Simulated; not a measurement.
# Into the barrier: Ir/BeO/Os

The density of states of Ir/BeO/Os, layer by layer along the current (PBE). Dotted lines bound the barrier, the dashed one is the Fermi level; the scale's end colour stands for higher values too. The parts are Ir fcc (111), BeO zinc blende (111) and Os hcp (0001). To fit on one net, parts of the stack are strained in the plane by up to 1.3 %. Spin–orbit coupling is left out. The stack stands between vacuum, so its outermost layers are free surfaces. The barrier is polar; its O face lies on the left electrode.

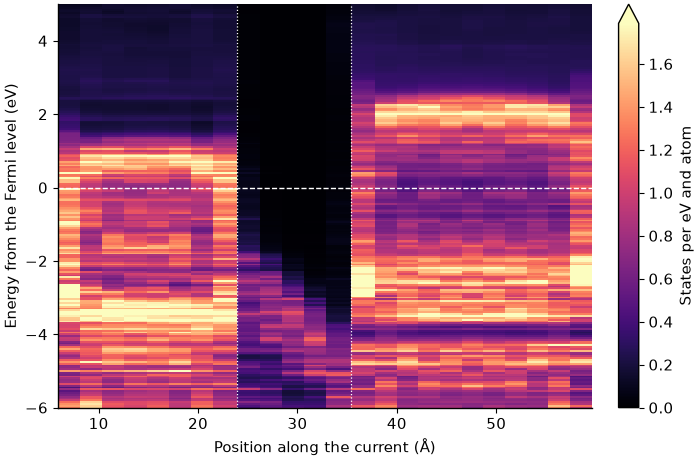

Within 0.15 eV of the Fermi level the layers inside the left electrode have about 0.82 states per eV and atom and those inside the right one 0.44 to 0.67; the barrier's first layer has 0.088 (Be/O), its last one 0.034 (Be/O), and those between them 0.00090 to 0.0084. States of a metal reach a little way into an insulator beside it; here few of them are left in the middle.

Unless a measurement is named, the values are calculated.

Run time: 3.1 min on 4 threads of Arm Neoverse V1, shared host (SCF, transmission and DOS, PBE, Be5Ir8Os11O5, 29 atoms, k-mesh 12×12×1, cutoff 420 eV).
